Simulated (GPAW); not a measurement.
Molecular dynamics, with input and output: CH6B2

- system: CH6B2, SMILES BCB
- method: BLYP/dzp, RKS, scalar-relativistic datasets (GPAW 26.7.0)

The geometry comes from this level: GFN2-xTB.

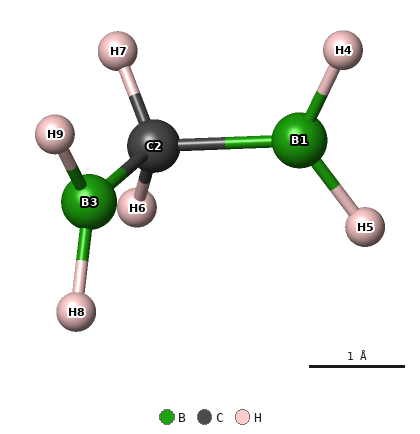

Fig. 1: The starting structure (ball-and-stick view, seen at a tilt; atoms are numbered from 1 in the order of the input). Bond lengths as drawn: B–C 1.57 Å, B–H 1.17 Å and C–H 1.09 Å.

### Input file (mol_md.py)
```python
import numpy as np
from ase import units
from ase.io.zmatrix import parse_zmatrix
from ase.md.velocitydistribution import MaxwellBoltzmannDistribution, Stationary, ZeroRotation
from ase.md.verlet import VelocityVerlet
from gpaw import GPAW, setup_paths
from gpaw.atom.configurations import parameters
from gpaw.atom.generator import Generator

# Geometry
zmat = """
B
C 1 r2
B 2 r3 1 a3
H 1 r4 2 a4 3 d4
H 1 r5 4 a5 2 d5
H 2 r6 3 a6 1 d6
H 2 r7 6 a7 1 d7
H 3 r8 2 a8 6 d8
H 3 r9 8 a9 2 d9
"""
values = dict(r2=1.568525, r3=1.568521, a3=105.48632, r4=1.169982, a4=120.26775, d4=-89.03971, r5=1.169817, a5=119.4557, d5=-178.97479, r6=1.088886, a6=110.40693, d6=119.26394, r7=1.088893, a7=109.8629, d7=121.88294, r8=1.170085, a8=120.2649, d8=29.61962, r9=1.170129, a9=119.48453, d9=-178.93718)
mol = parse_zmatrix(zmat, defs=values)
mol.center(vacuum=4.5)

# PAW datasets for this functional
for symbol in ["B", "C", "H"]:
    Generator(symbol, xcname="BLYP", scalarrel=True, nofiles=True, txt=None).run(**parameters[symbol])
setup_paths.insert(0, ".")

# Calculator
gpaw_calc = GPAW(mode="lcao",
                 poissonsolver={"name": "MomentCorrectionPoissonSolver", "poissonsolver": "fast", "moment_corrections": 4},
                 xc="BLYP",
                 basis="dzp",
                 maxiter=120,
                 h=0.18,
                 symmetry="off",
                 txt="mol.txt")
mol.calc = gpaw_calc

rng = np.random.default_rng(274)
MaxwellBoltzmannDistribution(mol, temperature_K=300, rng=rng)
Stationary(mol)
ZeroRotation(mol)
dyn = VelocityVerlet(mol, timestep=1.0 * units.fs, trajectory="md.traj", logfile="-")
dyn.run(30)
```

Run as:
```bash
python3 -u mol_md.py | tee mol_md.out
```

### Log
```
DeprecationWarning: Use thermalize_momenta
Time[ps]      Etot[eV]     Epot[eV]     Ekin[eV]    T[K]
0.0000         -38.8496     -39.0969       0.2473   212.6
0.0010         -38.8521     -39.1372       0.2851   245.1
0.0020         -38.8550     -39.1693       0.3143   270.2
0.0030         -38.8553     -39.1457       0.2903   249.6
0.0040         -38.8523     -39.0644       0.2120   182.3
0.0050         -38.8487     -38.9719       0.1232   105.9
0.0060         -38.8471     -38.9236       0.0765    65.7
0.0070         -38.8487     -38.9431       0.0943    81.1
0.0080         -38.8523     -39.0052       0.1529   131.5
0.0090         -38.8550     -39.0570       0.2020   173.7
0.0100         -38.8545     -39.0618       0.2073   178.2
0.0110         -38.8513     -39.0323       0.1810   155.6
0.0120         -38.8499     -39.0163       0.1664   143.0
0.0130         -38.8507     -39.0403       0.1896   163.0
0.0140         -38.8530     -39.0926       0.2396   205.9
0.0150         -38.8552     -39.1353       0.2801   240.8
0.0160         -38.8550     -39.1317       0.2767   237.9
0.0170         -38.8522     -39.0814       0.2292   197.0
0.0180         -38.8500     -39.0220       0.1720   147.9
0.0190         -38.8492     -38.9920       0.1428   122.7
0.0200         -38.8502     -39.0041       0.1539   132.3
0.0210         -38.8520     -39.0429       0.1909   164.1
0.0220         -38.8534     -39.0826       0.2292   197.0
0.0230         -38.8540     -39.1041       0.2501   215.0
0.0240         -38.8536     -39.1001       0.2465   211.9
0.0250         -38.8526     -39.0775       0.2249   193.3
0.0260         -38.8508     -39.0580       0.2072   178.1
0.0270         -38.8510     -39.0689       0.2179   187.3
0.0280         -38.8539     -39.1053       0.2514   216.1
0.0290         -38.8557     -39.1245       0.2689   231.1
0.0300         -38.8547     -39.0968       0.2421   208.1
```

### Trajectory as extended XYZ (Å, eV, eV/Å), 24 of the 31 frames kept, from step=0 to step=30
```
9
Properties=species:S:1:pos:R:3:forces:R:3 step=0 time_fs=0.0 energy=-39.09690 temperature=212.6
B     5.0897    4.9991    5.5106    1.1708  -0.1744   0.0066
C     6.6582    4.9991    5.5106   -0.3434   0.5008  -0.0117
B     7.0771    6.5107    5.5106   -0.1298  -1.1610   0.0032
H     4.5000    5.0160    6.5209   -0.6764   0.0455   1.1000
H     4.5001    5.0004    4.5003   -0.6806   0.0321  -1.1055
H     7.0376    4.5000    4.6203    0.2027  -0.2757  -0.8617
H     7.0364    4.5023    6.4027    0.2016  -0.2750   0.8676
H     7.2285    7.0807    4.5000    0.1475   0.6710  -1.0976
H     7.2222    7.0820    6.5214    0.1416   0.6705   1.0964
9
Properties=species:S:1:pos:R:3:forces:R:3 step=1 time_fs=1.0 energy=-39.13717 temperature=245.1
B     5.0897    4.9967    5.5098    0.8672  -0.0902  -0.8396
C     6.6584    5.0044    5.5107   -0.2885   0.1233  -0.1063
B     7.0752    6.5052    5.5129    0.0532  -0.6572  -0.2628
H     4.5426    5.0265    6.5370   -0.8689   0.0306   1.1925
H     4.4807    4.9971    4.4710   -0.2689  -0.0028  -0.2727
H     7.0380    4.4955    4.6194    0.1665  -0.1828  -0.7076
H     7.0170    4.4964    6.4097    0.1962  -0.1985   0.7384
H     7.2335    7.0920    4.4958    0.0731   0.4284  -0.7907
H     7.2315    7.0949    6.5159    0.1013   0.5726   1.0349
9
Properties=species:S:1:pos:R:3:forces:R:3 step=3 time_fs=3.0 energy=-39.14569 temperature=249.6
B     5.0914    4.9917    5.5056   -0.1864   0.0932  -1.0635
C     6.6581    5.0149    5.5105    0.1171  -1.1357  -0.1894
B     7.0720    6.4933    5.5167    0.5905   0.9785  -0.4192
H     4.6031    5.0481    6.6002   -0.6660  -0.0402   0.2214
H     4.4381    4.9902    4.4120    0.4270  -0.0575   1.0569
H     7.0426    4.4830    4.6006   -0.0464   0.1968   0.0347
H     6.9832    4.4807    6.4415    0.0202   0.1938  -0.0392
H     7.2448    7.1237    4.4693   -0.1127  -0.2389   0.1509
H     7.2523    7.1346    6.5314   -0.0749  -0.0434   0.2501
9
Properties=species:S:1:pos:R:3:forces:R:3 step=4 time_fs=4.0 energy=-39.06438 temperature=182.3
B     5.0923    4.9893    5.5020   -0.6061   0.1941  -0.6408
C     6.6580    5.0190    5.5102    0.2586  -1.6625  -0.1830
B     7.0710    6.4882    5.5180    0.8281   1.7330  -0.3477
H     4.6230    5.0585    6.6379   -0.4876  -0.0908  -0.4384
H     4.4215    4.9861    4.3950    0.5994  -0.0678   1.3567
H     7.0448    4.4786    4.5898   -0.1345   0.3604   0.3618
H     6.9670    4.4746    6.4589   -0.0339   0.3769  -0.4370
H     7.2493    7.1377    4.4560   -0.1862  -0.4930   0.5087
H     7.2621    7.1554    6.5449   -0.1804  -0.3638  -0.1916
9
Properties=species:S:1:pos:R:3:forces:R:3 step=5 time_fs=5.0 energy=-38.97185 temperature=105.9
B     5.0926    4.9870    5.4978   -0.8376   0.2937  -0.1216
C     6.6581    5.0218    5.5098    0.2927  -1.9705  -0.1641
B     7.0708    6.4847    5.5190    0.9833   2.2569  -0.2432
H     4.6382    5.0681    6.6714   -0.3492  -0.1364  -0.9961
H     4.4107    4.9814    4.3910    0.6532  -0.0814   1.4392
H     7.0456    4.4777    4.5825   -0.1664   0.4365   0.5531
H     6.9504    4.4721    6.4721   -0.0436   0.4769  -0.6894
H     7.2520    7.1470    4.4476   -0.2281  -0.6519   0.7253
H     7.2702    7.1728    6.5565   -0.2588  -0.6070  -0.5146
9
Properties=species:S:1:pos:R:3:forces:R:3 step=7 time_fs=7.0 energy=-38.94308 temperature=81.1
B     5.0910    4.9834    5.4896   -0.6750   0.4475   0.9095
C     6.6590    5.0226    5.5085    0.0393  -1.7607  -0.1419
B     7.0731    6.4839    5.5205    0.9893   2.4177  -0.0203
H     4.6592    5.0829    6.7064   -0.2724  -0.1885  -1.5095
H     4.4071    4.9694    4.4232    0.4090  -0.1099   1.0102
H     7.0429    4.4881    4.5840   -0.0498   0.2767   0.4328
H     6.9165    4.4808    6.4781    0.1175   0.3532  -0.6436
H     7.2508    7.1463    4.4521   -0.2071  -0.6377   0.6682
H     7.2785    7.1887    6.5635   -0.2969  -0.7827  -0.6932
9
Properties=species:S:1:pos:R:3:forces:R:3 step=8 time_fs=8.0 energy=-39.00523 temperature=131.5
B     5.0892    4.9821    5.4865   -0.2916   0.4931   1.4177
C     6.6596    5.0207    5.5077   -0.2072  -1.2688  -0.1662
B     7.0756    6.4868    5.5212    0.8416   2.0421   0.0912
H     4.6657    5.0877    6.7029   -0.2973  -0.1919  -1.4644
H     4.4120    4.9618    4.4553    0.0804  -0.1169   0.4452
H     7.0404    4.4979    4.5916    0.0864   0.0770   0.1561
H     6.9007    4.4908    6.4713    0.2616   0.1383  -0.3325
H     7.2471    7.1365    4.4644   -0.1463  -0.4690   0.3988
H     7.2785    7.1855    6.5571   -0.2696  -0.6952  -0.5514
9
Properties=species:S:1:pos:R:3:forces:R:3 step=9 time_fs=9.0 energy=-39.05702 temperature=173.7
B     5.0871    4.9813    5.4847    0.2512   0.5135   1.8639
C     6.6600    5.0179    5.5068   -0.4774  -0.6255  -0.2254
B     7.0788    6.4915    5.5219    0.6116   1.4025   0.1946
H     4.6694    5.0907    6.6854   -0.3672  -0.1790  -1.2094
H     4.4177    4.9532    4.4917   -0.3440  -0.1411  -0.2730
H     7.0387    4.5084    4.6008    0.2425  -0.1531  -0.1824
H     6.8873    4.5021    6.4612    0.4036  -0.1263   0.0925
H     7.2420    7.1222    4.4806   -0.0613  -0.2098   0.0031
H     7.2759    7.1757    6.5454   -0.2103  -0.4980  -0.2652
9
Properties=species:S:1:pos:R:3:forces:R:3 step=10 time_fs=10.0 energy=-39.06180 temperature=178.2
B     5.0853    4.9810    5.4845    0.8464   0.4997   2.0700
C     6.6600    5.0145    5.5056   -0.6989   0.0152  -0.3031
B     7.0825    6.4975    5.5228    0.3249   0.5838   0.2600
H     4.6696    5.0919    6.6562   -0.4942  -0.1397  -0.7090
H     4.4201    4.9432    4.5255   -0.7699  -0.1586  -0.9773
H     7.0393    4.5175    4.6082    0.3765  -0.3557  -0.4923
H     6.8779    4.5122    6.4521    0.5288  -0.3733   0.5108
H     7.2363    7.1059    4.4968    0.0361   0.1098  -0.4806
H     7.2712    7.1612    6.5312   -0.1095  -0.2021   0.1422
9
Properties=species:S:1:pos:R:3:forces:R:3 step=12 time_fs=12.0 energy=-39.01628 temperature=143.0
B     5.0843    4.9816    5.4895    1.4390   0.3115   0.9489
C     6.6583    5.0083    5.5026   -0.6762   0.6283  -0.3433
B     7.0907    6.5102    5.5253   -0.2015  -0.9312   0.0436
H     4.6540    5.0913    6.5844   -0.8626   0.0383   0.7695
H     4.4006    4.9185    4.5607   -0.9044  -0.1778  -1.3927
H     7.0520    4.5244    4.6075    0.3779  -0.4232  -0.5327
H     6.8748    4.5204    6.4507    0.5839  -0.4871   0.6685
H     7.2268    7.0795    4.5113    0.1892   0.6044  -1.1389
H     7.2599    7.1296    6.5113    0.0958   0.4432   1.0111
9
Properties=species:S:1:pos:R:3:forces:R:3 step=13 time_fs=13.0 energy=-39.04026 temperature=163.0
B     5.0857    4.9823    5.4936    1.1968   0.1363  -0.1470
C     6.6566    5.0058    5.5007   -0.3907   0.5083  -0.2522
B     7.0946    6.5157    5.5267   -0.3341  -1.2462  -0.2182
H     4.6348    5.0911    6.5558   -0.9960   0.1401   1.3924
H     4.3774    4.9035    4.5582   -0.4945  -0.1300  -0.9664
H     7.0640    4.5216    4.5990    0.2208  -0.2791  -0.2369
H     6.8816    4.5174    6.4599    0.4964  -0.3233   0.3222
H     7.2245    7.0741    4.5033    0.2047   0.6164  -1.0505
H     7.2551    7.1187    6.5140    0.1477   0.6002   1.1796
9
Properties=species:S:1:pos:R:3:forces:R:3 step=14 time_fs=14.0 energy=-39.09257 temperature=205.9
B     5.0881    4.9832    5.4976    0.6245  -0.0411  -0.9634
C     6.6545    5.0038    5.4986   -0.0105   0.2477  -0.1166
B     7.0982    6.5200    5.5279   -0.3581  -1.1767  -0.4376
H     4.6060    5.0922    6.5405   -0.9567   0.1827   1.5689
H     4.3495    4.8874    4.5465    0.0491  -0.0629  -0.3752
H     7.0781    4.5162    4.5883    0.0161  -0.0941   0.1257
H     6.8933    4.5113    6.4722    0.3542  -0.0942  -0.1428
H     7.2242    7.0745    4.4852    0.1834   0.4683  -0.6733
H     7.2518    7.1136    6.5280    0.1481   0.5616   1.0158
9
Properties=species:S:1:pos:R:3:forces:R:3 step=16 time_fs=16.0 energy=-39.13174 temperature=237.9
B     5.0939    4.9848    5.5028   -1.0123  -0.2665  -0.9599
C     6.6507    5.0001    5.4941    0.6834  -0.1591   0.1497
B     7.1045    6.5257    5.5291   -0.2349  -0.4418  -0.4759
H     4.5238    5.0997    6.5515   -0.2016   0.1355   0.5357
H     4.2999    4.8540    4.5173    0.9271   0.0932   0.5377
H     7.1048    4.5043    4.5734   -0.3487   0.2025   0.6329
H     6.9252    4.4985    6.4888    0.0690   0.2801  -0.8290
H     7.2284    7.0867    4.4351    0.1064   0.0245   0.4102
H     7.2490    7.1176    6.5808    0.0551   0.1067  -0.0025
9
Properties=species:S:1:pos:R:3:forces:R:3 step=17 time_fs=17.0 energy=-39.08139 temperature=197.0
B     5.0959    4.9852    5.5040   -1.7193  -0.3196  -0.5386
C     6.6495    4.9981    5.4920    0.8682  -0.1636   0.2503
B     7.1073    6.5278    5.5290   -0.1819  -0.1064  -0.3548
H     4.4774    5.1056    6.5679    0.3074   0.0705  -0.1549
H     4.2867    4.8382    4.5087    1.1473   0.1566   0.7441
H     7.1139    4.5007    4.5742   -0.4250   0.2461   0.6470
H     6.9429    4.4954    6.4864   -0.0369   0.3624  -0.8910
H     7.2322    7.0942    4.4133    0.0756  -0.1307   0.8150
H     7.2487    7.1224    6.6098    0.0081  -0.1423  -0.5275
9
Properties=species:S:1:pos:R:3:forces:R:3 step=18 time_fs=18.0 energy=-39.02198 temperature=147.9
B     5.0963    4.9854    5.5047   -2.1590  -0.3493  -0.1211
C     6.6491    4.9960    5.4902    0.8914  -0.0107   0.3206
B     7.1100    6.5298    5.5286   -0.1615   0.0948  -0.2118
H     4.4340    5.1122    6.5828    0.7437   0.0304  -0.6743
H     4.2844    4.8240    4.5071    1.2065   0.1960   0.7826
H     7.1189    4.4994    4.5812   -0.4240   0.2081   0.4929
H     6.9601    4.4957    6.4756   -0.0809   0.3392  -0.7540
H     7.2368    7.1004    4.3994    0.0614  -0.2296   1.0499
H     7.2484    7.1258    6.6338   -0.0219  -0.3084  -0.9047
9
Properties=species:S:1:pos:R:3:forces:R:3 step=20 time_fs=20.0 energy=-39.00412 temperature=132.3
B     5.0912    4.9848    5.5062   -2.0604  -0.3389   0.5870
C     6.6501    4.9920    5.4872    0.4411   0.6953   0.3433
B     7.1148    6.5342    5.5273   -0.2141   0.0425   0.0553
H     4.3714    5.1259    6.5905    1.1764  -0.0168  -1.0658
H     4.3136    4.8013    4.5254    0.8783   0.1772   0.3877
H     7.1176    4.5018    4.6065   -0.2076  -0.0597  -0.1961
H     6.9926    4.5050    6.4352    0.0008   0.0627   0.0156
H     7.2477    7.1060    4.4024    0.0657  -0.2076   1.0264
H     7.2471    7.1230    6.6538   -0.0324  -0.3882  -1.1527
9
Properties=species:S:1:pos:R:3:forces:R:3 step=21 time_fs=21.0 energy=-39.04286 temperature=164.1
B     5.0858    4.9840    5.5075   -1.5337  -0.2888   0.9269
C     6.6513    4.9906    5.4861    0.0748   1.1062   0.2858
B     7.1170    6.5364    5.5267   -0.2800  -0.2065   0.1662
H     4.3562    5.1326    6.5796    1.1833  -0.0262  -0.9852
H     4.3419    4.7926    4.5415    0.4905   0.1014  -0.0750
H     7.1133    4.5029    4.6182   -0.0625  -0.2215  -0.6001
H     7.0085    4.5114    6.4131    0.0917  -0.1221   0.4895
H     7.2540    7.1056    4.4191    0.0847  -0.0806   0.7663
H     7.2460    7.1161    6.6474   -0.0153  -0.3050  -1.0030
9
Properties=species:S:1:pos:R:3:forces:R:3 step=22 time_fs=22.0 energy=-39.08260 temperature=197.0
B     5.0791    4.9830    5.5097   -0.7525  -0.2103   1.2158
C     6.6525    4.9902    5.4853   -0.2271   1.3788   0.1969
B     7.1189    6.5385    5.5262   -0.3675  -0.5898   0.2445
H     4.3524    5.1391    6.5592    1.0437   0.0018  -0.7304
H     4.3749    4.7849    4.5568    0.0330  -0.0121  -0.6423
H     7.1084    4.5019    4.6241    0.0165  -0.3152  -0.8492
H     7.0253    4.5166    6.3958    0.1628  -0.2627   0.8555
H     7.2611    7.1044    4.4431    0.1319   0.1072   0.3530
H     7.2447    7.1062    6.6314    0.0180  -0.1411  -0.6704
9
Properties=species:S:1:pos:R:3:forces:R:3 step=23 time_fs=23.0 energy=-39.10415 temperature=215.0
B     5.0716    4.9818    5.5130    0.1536  -0.1436   1.2996
C     6.6535    4.9909    5.4846   -0.3380   1.3861   0.1176
B     7.1205    6.5401    5.5260   -0.4670  -1.0671   0.2567
H     4.3586    5.1455    6.5319    0.7371   0.0682  -0.2797
H     4.4082    4.7771    4.5660   -0.4042  -0.1347  -1.1913
H     7.1036    4.4978    4.6219   -0.0122  -0.2804  -0.8372
H     7.0437    4.5193    6.3865    0.1444  -0.2838   0.9450
H     7.2695    7.1042    4.4706    0.1756   0.3322  -0.1620
H     7.2436    7.0949    6.6090    0.0633   0.1010  -0.1790
9
Properties=species:S:1:pos:R:3:forces:R:3 step=25 time_fs=25.0 energy=-39.07750 temperature=193.3
B     5.0579    4.9790    5.5227    1.6450  -0.2642   0.0796
C     6.6549    4.9953    5.4835   -0.0072   0.6882   0.0913
B     7.1223    6.5399    5.5261   -0.5993  -1.8471  -0.0609
H     4.3877    5.1613    6.4750   -0.2776   0.2806   1.0509
H     4.4608    4.7568    4.5474   -0.6616  -0.2129  -1.3307
H     7.0926    4.4832    4.5960   -0.2922   0.0847  -0.1987
H     7.0835    4.5176    6.3932   -0.1774   0.0205   0.3317
H     7.2918    7.1154    4.5163    0.2416   0.6427  -0.9248
H     7.2436    7.0778    6.5646    0.1419   0.5703   0.9333
9
Properties=species:S:1:pos:R:3:forces:R:3 step=26 time_fs=26.0 energy=-39.05801 temperature=178.1
B     5.0530    4.9773    5.5281    1.9692  -0.4475  -1.0215
C     6.6555    4.9986    5.4831    0.2179   0.2394   0.1128
B     7.1224    6.5375    5.5262   -0.5514  -1.8308  -0.3093
H     4.4009    5.1726    6.4583   -0.7483   0.3887   1.6135
H     4.4775    4.7436    4.5183   -0.4423  -0.1120  -0.7863
H     7.0836    4.4761    4.5783   -0.4127   0.2840   0.1925
H     7.1018    4.5161    6.4032   -0.3771   0.2026  -0.0908
H     7.3062    7.1297    4.5272    0.2138   0.5716  -0.9424
H     7.2454    7.0763    6.5532    0.1433   0.6685   1.2131
9
Properties=species:S:1:pos:R:3:forces:R:3 step=27 time_fs=27.0 energy=-39.06888 temperature=187.3
B     5.0498    4.9752    5.5325    1.9133  -0.5763  -1.8332
C     6.6562    5.0020    5.4827    0.3442  -0.1222   0.1287
B     7.1221    6.5334    5.5260   -0.3969  -1.4274  -0.4566
H     4.4070    5.1877    6.4570   -0.9197   0.4066   1.7177
H     4.4901    4.7293    4.4816   -0.1793   0.0243  -0.0869
H     7.0707    4.4717    4.5625   -0.4471   0.4196   0.5008
H     7.1165    4.5166    6.4124   -0.5298   0.3354  -0.4254
H     7.3227    7.1495    4.5291    0.1307   0.3533  -0.6783
H     7.2487    7.0813    6.5535    0.1049   0.5693   1.1179
9
Properties=species:S:1:pos:R:3:forces:R:3 step=29 time_fs=29.0 energy=-39.12453 temperature=231.1
B     5.0483    4.9694    5.5363    0.9408  -0.3845  -1.7278
C     6.6586    5.0084    5.4823    0.1719  -0.3960   0.1361
B     7.1205    6.5221    5.5244    0.1012   0.0704  -0.2952
H     4.3946    5.2283    6.4995   -0.2870   0.0693   0.5081
H     4.5120    4.7025    4.4122    0.1445   0.2291   1.0579
H     7.0325    4.4753    4.5466   -0.2977   0.4001   0.6043
H     7.1300    4.5276    6.4168   -0.5879   0.3430  -0.6061
H     7.3585    7.1961    4.5173   -0.1091  -0.3095   0.1251
H     7.2574    7.1050    6.5822   -0.0617  -0.0220   0.1858
9
Properties=species:S:1:pos:R:3:forces:R:3 step=30 time_fs=30.0 energy=-39.09680 temperature=208.1
B     5.0490    4.9660    5.5357    0.4254  -0.1394  -1.1958
C     6.6600    5.0111    5.4823   -0.1200  -0.2886   0.1280
B     7.1197    6.5162    5.5231    0.3339   0.8008  -0.1024
H     4.3822    5.2507    6.5318    0.1538  -0.1666  -0.2678
H     4.5244    4.6920    4.3903    0.1620   0.2675   1.3191
H     7.0086    4.4831    4.5475   -0.0968   0.2352   0.3981
H     7.1282    4.5382    6.4102   -0.4745   0.2105  -0.4279
H     7.3754    7.2166    4.5113   -0.2157  -0.5854   0.4376
H     7.2613    7.1181    6.6018   -0.1451  -0.3355  -0.3164
```

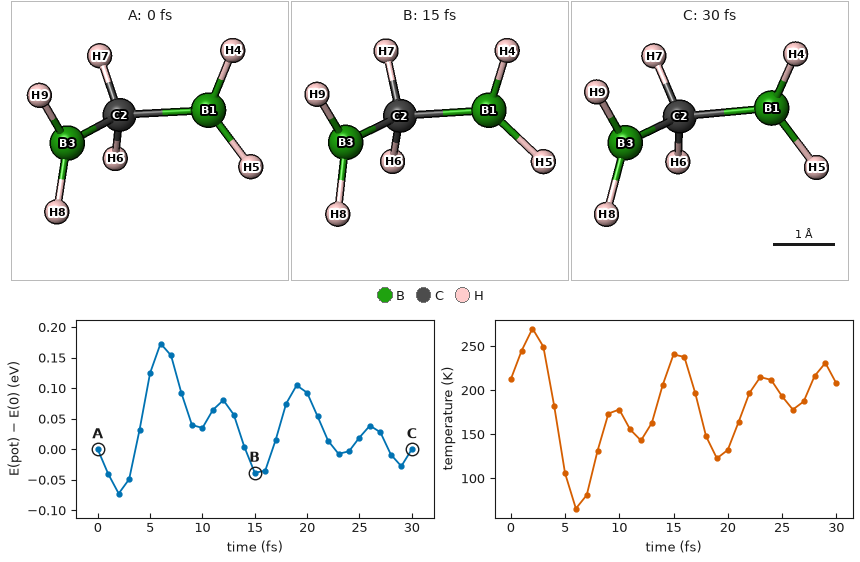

Fig. 2: Frames of the molecular dynamics (ball-and-stick, seen at a tilt) above the curves, on which the letters mark them. The trajectory kept here has 31 frames over 30 fs. The temperature starts at 213 K, ranges from 66 to 270 K and averages 193 K over the second half. The potential energy ends 0.000 eV above its first value. After an unweighted best fit of the last frame on the first, the root-mean-square displacement is 0.16 Å, and H5 has moved furthest (0.31 Å).

### Summary

| quantity | value |
| --- | --- |
| outcome | finished |
| mean temperature over the second half | 193 K |
| trajectory | 31 frames kept, 30 fs |
| basis functions (step not recorded) | 69 |
| hardware | 1 thread of Arm Neoverse V2, 24 GiB of memory available, shared host |
| wall time | 2.8 min |
| peak memory | 0.88 GiB |

### Remarks

Further notes kept with the run: datasets made with stock radii, not tested. So short a trajectory is not equilibrated.
